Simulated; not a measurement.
# C2H8AlNO2: molecular dynamics, part 2 of 2

Purpose: to follow the molecule's vibrations and see whether its bonds hold. The start is relaxed first. Runs: 133 steps of 0.25 fs under a Nosé-Hoover thermostat at 500 K; 166 steps of 0.5 fs under a Langevin thermostat at 700 K; 40 steps of 2 fs at constant energy, with velocities drawn for 500 K. SMILES of the start: CO[CH](O)[AlH][NH2].

RKS PBE0/STO-3G.

**7. Run 2**

166 steps of 0.5 fs under a Langevin thermostat at 700 K, from the relaxed start.

input.yaml

```yaml
crystal:
  periodic: [false, false, false]
  atoms:
    - { symbol: C, position_ang: [-0.097109, -2.389399, -0.173753] }
    - { symbol: O, position_ang: [-0.418661, -1.008642, -0.516344] }
    - { symbol: C, position_ang: [0.628469, -0.127081, 0.031095] }
    - { symbol: O, position_ang: [0.683943, -0.211959, 1.492684] }
    - { symbol: Al, position_ang: [0.265178, 1.613576, -0.770237] }
    - { symbol: "N", position_ang: [-0.83343, 2.639434, 0.070617] }
    - { symbol: H, position_ang: [-0.937326, -3.019469, -0.513037] }
    - { symbol: H, position_ang: [0.830327, -2.737419, -0.673304] }
    - { symbol: H, position_ang: [0.034672, -2.526437, 0.917366] }
    - { symbol: H, position_ang: [1.630249, -0.519599, -0.27212] }
    - { symbol: H, position_ang: [-0.227754, 0.159465, 1.764261] }
    - { symbol: H, position_ang: [0.889474, 2.105302, -2.035791] }
    - { symbol: H, position_ang: [-1.12662, 3.580474, -0.23758] }
    - { symbol: H, position_ang: [-1.334412, 2.412454, 0.944943] }
basis:
  gaussian: { orbitals: STO-3G }
hamiltonian:
  xc: pbe0
md:
  timestep: 0.5
  n_steps: 166
  ensemble: nvt_langevin
  temperature: 700.0
  initial_velocities: maxwell_boltzmann
  seed: 672729
  friction: 0.001
```

Started as:

```sh
$ dft run input.yaml --threads 1 --pin off --max-ram 2048MiB --backend cpu --events-out ev --progress --plain --runs-dir out
```

The log of the run, shortened:

```text
Warning: RAYON_NUM_THREADS=1 ignored (pool sized by the plan → 1); use --threads N
[...]
Functional definition: PBE0
[...]
621 factors; integrals over basis functions are off by at most 1.2e-5 eV
[...]
mean field -14193.00830298 eV, -521.5834347681 hartree, gradient 4.0e-5 eV, S^2 0.000000; 0 other end points of the search recorded, 0 dependent functions left out
[...]
reference -14193.00832423 eV, -521.5834355489 hartree; 28, 28 occupied and 14, 14 virtual orbitals, 621 factors
md step     0: t =     0.00 fs  T =   650.0 K  F+E_penalty+E_count = -14193.00830298 eV  E_kin = 1.176266 eV  (22 SCF iters)
[...]
md step    20: t =    10.00 fs  T =   308.7 K  F+E_penalty+E_count = -14192.35074678 eV  E_kin = 0.558716 eV  (28 SCF iters)
[...]
md step    40: t =    20.00 fs  T =   397.1 K  F+E_penalty+E_count = -14192.57514061 eV  E_kin = 0.718669 eV  (27 SCF iters)
[...]
md step    60: t =    30.00 fs  T =   294.6 K  F+E_penalty+E_count = -14192.38441818 eV  E_kin = 0.533033 eV  (28 SCF iters)
[...]
md step    80: t =    40.00 fs  T =   408.8 K  F+E_penalty+E_count = -14192.55166191 eV  E_kin = 0.739832 eV  (27 SCF iters)
md step    81: t =    40.50 fs  T =   412.6 K  F+E_penalty+E_count = -14192.56272930 eV  E_kin = 0.746724 eV  (27 SCF iters)
```

**8. The output, continued: dynamics from the start**

Output, continued, shortened:

```text
md step    82: t =    41.00 fs  T =   405.6 K  F+E_penalty+E_count = -14192.54512466 eV  E_kin = 0.733949 eV  (27 SCF iters)
[...]
md step   103: t =    51.50 fs  T =   370.9 K  F+E_penalty+E_count = -14192.49123756 eV  E_kin = 0.671216 eV  (28 SCF iters)
[...]
md step   124: t =    62.00 fs  T =   295.9 K  F+E_penalty+E_count = -14192.37660161 eV  E_kin = 0.535553 eV  (27 SCF iters)
[...]
md step   145: t =    72.50 fs  T =   342.1 K  F+E_penalty+E_count = -14192.33222307 eV  E_kin = 0.619023 eV  (27 SCF iters)
[...]
md step   165: t =    82.50 fs  T =   363.7 K  F+E_penalty+E_count = -14192.39228517 eV  E_kin = 0.658256 eV  (28 SCF iters)
[...]
md step   166: t =    83.00 fs  T =   352.4 K  F+E_penalty+E_count = -14192.35223130 eV  E_kin = 0.637713 eV  (23 SCF iters)
Total energy: -14192.35225198 eV, -521.5593253384 hartree
[...]
Atom 4 at     0.249419     1.569542    -0.834036 Å, force     0.338896    -0.250771     0.123858 eV/Å
Atom 5 at    -0.949617     2.485142    -0.039664 Å, force    -1.971814     0.782920     1.872211 eV/Å
Atom 6 at    -1.006356    -3.117029    -0.574580 Å, force     0.795786     0.996756     1.420026 eV/Å
Atom 7 at     0.745140    -2.771825    -0.088850 Å, force    -1.107363     0.538056    -0.543144 eV/Å
Atom 8 at    -0.414033    -2.595222     1.177995 Å, force    -1.003447     0.586261    -1.098182 eV/Å
Atom 9 at     1.545983    -0.669939    -0.486417 Å, force    -0.135627     0.161158     0.506043 eV/Å
Atom 10 at    -0.191719    -0.317911     1.762249 Å, force     1.183752     0.390862    -0.657724 eV/Å
Atom 11 at     0.871472     2.355533    -1.956171 Å, force     0.141139    -0.426819     0.044905 eV/Å
Atom 12 at    -1.110458     3.489388    -0.345720 Å, force    -0.223070    -1.147070     0.669608 eV/Å
Atom 13 at    -1.590780     2.231662     0.819569 Å, force     1.654178     0.845862    -2.281083 eV/Å
Dipole moment:    -0.132519     0.082917     0.010624 e Å
```

It took 8 min on 1 thread of Arm Neoverse V2, shared host; peak memory 0.11 GiB.

**9. What the atoms did**

The trajectory, every 12 steps (energies from step 0):

| time (fs) | T (K) | potential energy change (meV/atom) |
| --- | --- | --- |
| 0.0 | 650 | 0.0 |
| 6.0 | 340 | 42.2 |
| 12.0 | 199 | 60.1 |
| 18.0 | 385 | 33.2 |
| 24.0 | 260 | 50.0 |
| 30.0 | 295 | 44.6 |
| 36.0 | 353 | 39.2 |
| 42.0 | 349 | 38.4 |
| 48.0 | 369 | 37.4 |
| 54.0 | 301 | 44.9 |
| 60.0 | 278 | 49.3 |
| 66.0 | 311 | 46.2 |
| 72.0 | 387 | 41.7 |
| 78.0 | 288 | 55.3 |
| 83.0 | 352 | 46.9 |

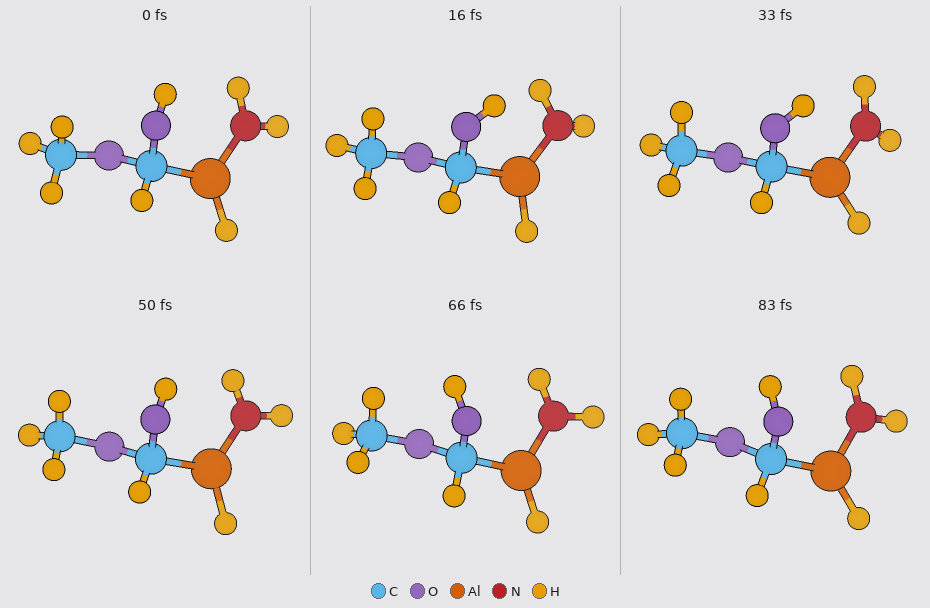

The system at six times, viewed from a chosen angle. Sticks join atoms within a bonding distance in each frame.

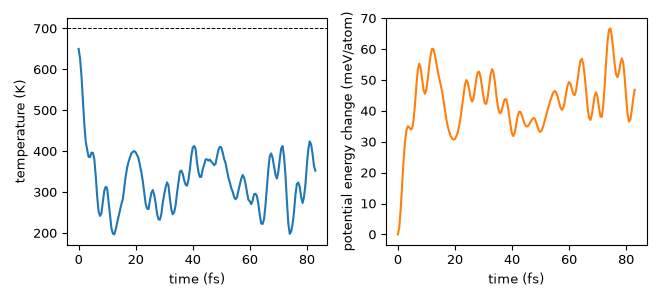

Traces against time; each panel has its own scale. The dashed line is the set temperature.

**10. Frames from the trajectory**

Positions (Å) and forces (eV/Å):

```xyz
14
time_fs=12.0 T=199 dE=0.8420
C    -0.120   -2.390   -0.157    1.158   -0.392    0.130
O    -0.448   -1.026   -0.579    1.912    0.583    0.734
C     0.699   -0.140    0.022   -1.407   -0.943   -0.457
O     0.702   -0.215    1.482   -0.853    1.108    0.323
Al    0.249    1.601   -0.707    1.275   -0.545   -1.629
N    -0.845    2.691    0.045   -0.318    0.722   -0.460
H    -0.882   -3.112   -0.502   -0.097    0.250   -0.426
H     0.926   -2.754   -0.547   -1.899    0.698    0.908
H    -0.173   -2.430    0.962    0.623   -0.233   -0.407
H     1.692   -0.603   -0.328   -1.080    0.553    0.416
H     0.053    0.585    1.728    0.981   -1.539   -0.115
H     1.021    1.727   -1.979   -0.192    0.761   -0.171
H    -1.300    3.605   -0.300    0.677   -2.002    0.857
H    -1.395    2.173    0.751   -0.781    0.979    0.299
14
time_fs=23.5 T=271 dE=0.6779
C    -0.173   -2.382   -0.114    2.557   -0.888   -0.542
O    -0.373   -1.017   -0.570   -1.881   -1.094    0.141
C     0.597   -0.171    0.011    3.120    0.741    0.435
O     0.730   -0.224    1.467    0.612   -1.682   -0.004
Al    0.272    1.563   -0.705   -1.235    1.929   -0.635
N    -0.882    2.680    0.055    0.137   -1.764    0.907
H    -0.925   -2.985   -0.677    0.319   -0.068    0.732
H     0.911   -2.738   -0.397   -1.980    0.483    0.085
H    -0.165   -2.533    1.004   -0.839    0.277   -0.731
H     1.623   -0.572   -0.343   -0.820    0.412    0.367
H     0.311    0.607    1.815   -0.910    1.097    0.230
H     0.878    2.115   -1.979   -0.023   -0.213    0.429
H    -1.266    3.447   -0.468    0.018    1.555   -1.426
H    -1.655    2.540    0.750    0.927   -0.784    0.011
14
time_fs=35.5 T=349 dE=0.5535
C    -0.192   -2.399   -0.089   -2.469   -1.384    0.070
O    -0.405   -1.053   -0.544    0.577    1.403   -0.138
C     0.654   -0.141    0.029    0.174   -1.288   -0.279
O     0.760   -0.273    1.486   -0.163    0.510   -0.249
Al    0.252    1.589   -0.719    0.393    0.429   -0.662
N    -0.882    2.613    0.017    0.376    1.325   -1.554
H    -1.007   -3.039   -0.572    1.102    0.789   -0.013
H     0.786   -2.853   -0.354    0.091    0.189    0.485
H    -0.496   -2.482    0.984    1.204   -0.153   -0.023
H     1.644   -0.533   -0.344   -0.279    0.018    0.148
H     0.200    0.518    1.822   -0.036   -0.364    0.047
H     0.811    2.416   -1.863    0.172   -0.797    0.149
H    -1.016    3.474   -0.574   -0.207   -0.471    0.895
H    -1.537    2.631    0.779   -0.935   -0.205    1.123
14
time_fs=47.5 T=366 dE=0.5278
C    -0.285   -2.451   -0.041   -0.086    2.477   -0.317
O    -0.419   -1.032   -0.538    0.567   -0.481    0.991
C     0.716   -0.178    0.026   -2.375    0.152   -0.035
O     0.794   -0.287    1.490   -1.357    0.874    0.141
Al    0.244    1.612   -0.756    1.591   -0.948   -0.526
N    -0.927    2.627   -0.017   -0.587    0.308    1.097
H    -0.959   -3.097   -0.607   -0.482   -0.087    0.059
H     0.715   -2.754   -0.212    2.021   -0.952   -0.753
H    -0.374   -2.549    1.044   -0.868    0.053    0.484
H     1.678   -0.603   -0.303    0.472   -0.149   -0.259
H    -0.080    0.226    1.800    1.361   -0.893   -0.475
H     1.099    2.071   -1.931   -0.560    0.012    0.383
H    -1.053    3.666   -0.221   -0.149   -1.583    0.644
H    -1.404    2.297    0.885    0.451    1.218   -1.433
14
time_fs=59.5 T=281 dE=0.6752
C    -0.295   -2.403   -0.026    0.627    0.343    0.329
O    -0.411   -1.045   -0.475   -1.040    0.073   -0.786
C     0.628   -0.201    0.004    0.221    1.651    0.187
O     0.802   -0.275    1.450    1.709   -0.186   -0.073
Al    0.271    1.588   -0.801   -0.647    0.692    0.632
N    -0.986    2.619   -0.019    1.230   -2.619   -0.445
H    -1.035   -2.888   -0.596   -1.588   -1.510   -1.183
H     0.647   -2.938   -0.172    0.754    0.229   -0.283
H    -0.569   -2.525    1.010   -0.172   -0.077    1.306
H     1.593   -0.560   -0.382    0.817   -0.222   -0.140
H    -0.128   -0.274    1.791   -1.605    0.242    0.394
H     1.098    1.949   -2.029   -0.497    0.158    0.489
H    -1.078    3.606    0.130    0.364    2.067   -0.779
H    -1.378    2.270    0.865   -0.173   -0.841    0.350
14
time_fs=71.0 T=406 dE=0.5339
C    -0.332   -2.437    0.016    1.540    1.166   -0.723
O    -0.465   -1.048   -0.458   -0.702    0.203   -0.637
C     0.610   -0.147   -0.028    0.177   -1.264    0.698
O     0.805   -0.253    1.442   -0.372    0.168   -0.315
Al    0.253    1.587   -0.808    0.136   -0.068   -0.739
N    -0.952    2.523   -0.050    1.088    1.304   -1.454
H    -1.054   -3.054   -0.507   -0.532   -0.232   -0.722
H     0.700   -2.821   -0.205   -0.592   -0.056    0.587
H    -0.607   -2.491    1.064    0.374   -0.401    1.052
H     1.595   -0.490   -0.397    0.462   -0.428   -0.392
H    -0.148   -0.508    1.710    0.036    0.375    0.225
H     0.846    2.210   -2.051    0.165   -0.309    0.362
H    -0.823    3.554   -0.069   -0.701   -0.229    0.174
H    -1.456    2.225    0.756   -1.080   -0.231    1.885
14
time_fs=83.0 T=352 dE=0.6561
C    -0.334   -2.424    0.056    1.043   -0.695   -0.960
O    -0.555   -1.030   -0.482    1.139   -1.138    1.579
C     0.622   -0.197   -0.044   -0.898   -0.308   -0.792
O     0.798   -0.231    1.422   -0.956   -0.336    0.117
Al    0.249    1.569   -0.834    0.339   -0.251    0.124
N    -0.950    2.485   -0.040   -1.972    0.783    1.872
H    -1.006   -3.117   -0.575    0.796    0.997    1.420
H     0.745   -2.772   -0.089   -1.107    0.538   -0.543
H    -0.414   -2.595    1.178   -1.003    0.586   -1.098
H     1.546   -0.670   -0.486   -0.136    0.161    0.506
H    -0.192   -0.318    1.762    1.184    0.391   -0.658
H     0.872    2.356   -1.956    0.141   -0.427    0.045
H    -1.111    3.489   -0.346   -0.223   -1.147    0.670
H    -1.591    2.232    0.820    1.654    0.846   -2.281
```

Reading of run 2. Against a set 700 K the second half averages 330 K with a spread of 55 K; 45 meV/atom has gone into potential energy, and a thermostat that acts over some 1000 fs has not made it up in 83 fs. The bonds all hold.

**11. Run 3**

40 steps of 2 fs at constant energy, with velocities drawn for 500 K, starting from the last frame of an earlier run, with new velocities.

input.yaml

```yaml
crystal:
  periodic: [false, false, false]
  atoms:
    - { symbol: C, position_ang: [-0.334372, -2.423555, 0.055595] }
    - { symbol: O, position_ang: [-0.554972, -1.029579, -0.482166] }
    - { symbol: C, position_ang: [0.621815, -0.197009, -0.043835] }
    - { symbol: O, position_ang: [0.798079, -0.231186, 1.422342] }
    - { symbol: Al, position_ang: [0.249419, 1.569542, -0.834036] }
    - { symbol: "N", position_ang: [-0.949617, 2.485142, -0.039664] }
    - { symbol: H, position_ang: [-1.006356, -3.117029, -0.57458] }
    - { symbol: H, position_ang: [0.74514, -2.771825, -0.08885] }
    - { symbol: H, position_ang: [-0.414033, -2.595222, 1.177995] }
    - { symbol: H, position_ang: [1.545983, -0.669939, -0.486417] }
    - { symbol: H, position_ang: [-0.191719, -0.317911, 1.762249] }
    - { symbol: H, position_ang: [0.871472, 2.355533, -1.956171] }
    - { symbol: H, position_ang: [-1.110458, 3.489388, -0.34572] }
    - { symbol: H, position_ang: [-1.59078, 2.231662, 0.819569] }
basis:
  gaussian: { orbitals: STO-3G }
hamiltonian:
  xc: pbe0
md:
  timestep: 2.0
  n_steps: 40
  ensemble: nve
  temperature: 500.0
  initial_velocities: maxwell_boltzmann
  seed: 831054
```

Started as:

```sh
$ dft run input.yaml --threads 1 --pin off --max-ram 2048MiB --backend cpu --events-out ev --progress --plain --runs-dir out
```

The log of the run, shortened:

```text
Warning: RAYON_NUM_THREADS=1 ignored (pool sized by the plan → 1); use --threads N
[...]
[... 1 set-up line as earlier in the session ...]
[...]
620 factors; integrals over basis functions are off by at most 1.3e-5 eV
[...]
mean field -14192.35224013 eV, -521.5593249030 hartree, gradient 5.3e-5 eV, S^2 0.000000; 0 other end points of the search recorded, 0 dependent functions left out
[...]
reference -14192.35226094 eV, -521.5593256676 hartree; 28, 28 occupied and 14, 14 virtual orbitals, 620 factors
md step     0: t =     0.00 fs  T =   500.0 K  F+E_penalty+E_count = -14192.35224013 eV  E_kin = 0.775560 eV  conserved = -14191.57668014 eV  (22 SCF iters)
[...]
md step    10: t =    20.00 fs  T =   433.4 K  F+E_penalty+E_count = -14192.21498984 eV  E_kin = 0.672200 eV  conserved = -14191.54279001 eV  (26 SCF iters)
[...]
Atom 4 at     0.207495     1.229505    -0.898527 Å, force    -4.406136    -0.300773     3.296031 eV/Å
Atom 5 at    -0.343901    -3.402739     4.082715 Å, force     0.005506     0.013955    -0.019379 eV/Å
Atom 6 at    -1.029677    -3.051456    -0.454229 Å, force    -0.016672    -0.586737     0.637223 eV/Å
Atom 7 at     0.498135    -2.705552    -1.122282 Å, force     1.673200    -0.622489    -2.705377 eV/Å
Atom 8 at     0.546688    -2.829874     0.528356 Å, force    -1.011460     0.354806     0.776532 eV/Å
Atom 9 at     1.661430    -0.812178    -0.485282 Å, force     0.041488    -0.190980     0.535014 eV/Å
Atom 10 at    -2.595274     1.455526     2.422949 Å, force     0.370690    -0.049307    -0.553955 eV/Å
Atom 11 at     0.710376     1.813211    -2.182240 Å, force     0.223501    -0.020423    -0.118846 eV/Å
Atom 12 at    -9.428854   104.914571   -54.330082 Å, force     0.000014    -0.000106     0.000059 eV/Å
Atom 13 at    -1.410689     1.464228     0.131243 Å, force     3.289118     0.017228    -2.025494 eV/Å
Dipole moment:     1.127169    -5.858460     2.324863 e Å
```

Run time: 3.2 min. Hardware: 1 thread of Arm Neoverse V2, shared host; peak memory 0.12 GiB.

**12. Frames and traces**

The trajectory, every 3 steps (energies from step 0):

| time (fs) | T (K) | potential energy change (meV/atom) | total energy change (meV/atom) |
| --- | --- | --- | --- |
| 0.0 | 500 | 0.0 | 0.00 |
| 6.0 | 377 | 17.7 | 4.12 |
| 12.0 | 408 | 11.1 | 0.84 |
| 18.0 | 490 | 7.9 | 6.81 |
| 24.0 | 451 | 22.3 | 16.88 |
| 30.0 | 367 | 56.9 | 42.22 |
| 36.0 | 1028 | -13.2 | 45.27 |
| 42.0 | 988 | 375.6 | 429.69 |
| 48.0 | 2083 | 263.6 | 439.02 |
| 54.0 | 614444 | 694.1 | 68715.59 |
| 60.0 | 610535 | 1231.5 | 68819.95 |
| 66.0 | 609406 | 1289.3 | 68752.65 |
| 72.0 | 604376 | 1892.7 | 68798.73 |
| 78.0 | 603825 | 1949.0 | 68793.93 |
| 80.0 | 604666 | 1853.2 | 68791.33 |

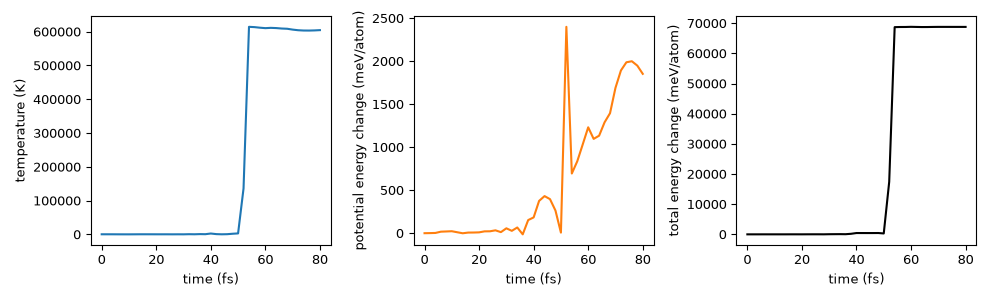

Traces against time; each panel has its own scale.

Bonds that form or break, judged by distance (formed within 1.15 times the sum of covalent radii and held on average over 12 fs, broken when stretched by half; pairs already stretched at the start don't count as bonds):

| time (fs) | bond | event |
| --- | --- | --- |
| 44.0 | N6–H13 | breaks |
| 58.0 | N6–H14 | breaks |
| 64.0 | Al5–N6 | breaks |
| 66.0 | O4–H11 | breaks |

On run 3: The temperature runs away to 614444 K: the integration has become unstable, and nothing after that is physical.

**13. Summary of results**

What follows sums up all 2 parts.

| quantity | value |
| --- | --- |
| relaxation of the start | 10 moves, 1.062 eV lower |
| run 1: length | 133 steps of 0.25 fs |
| run 1: temperature, first and last step | 500 and 535 K |
| run 1: temperature, second half | mean 496 K, from 343 to 738 K |
| run 1: potential energy, second half | +53 meV/atom from this run's first step |
| run 1: largest change of the conserved energy | 0.15 meV/atom |
| run 1: bonds formed or broken | 0 |
| run 2: length | 166 steps of 0.5 fs |
| run 2: temperature, first and last step | 650 and 352 K |
| run 2: temperature, second half | mean 330 K, from 198 to 424 K |
| run 2: potential energy, second half | +45 meV/atom from this run's first step |
| run 2: bonds formed or broken | 0 |
| run 3: length | 40 steps of 2 fs |
| run 3: temperature, first and last step | 500 and 604666 K |
| run 3: temperature, second half | mean 412519 K, from 448 to 614444 K |
| run 3: potential energy, second half | +1150 meV/atom from this run's first step |
| run 3: largest change of the total energy | 68819.95 meV/atom |
| run 3: bonds formed or broken | 4 |

**Reading.** Mean temperatures of the second halves: 496 K, 330 K, none that means anything (unstable run). Bonds changed in run 3 (an artefact of the unstable or too long step). Averages from a run of 80 fs with 14 atoms are rough. The nuclei move classically, without zero-point motion, which matters most for hydrogen. The basis is very small, so the numbers are rough.
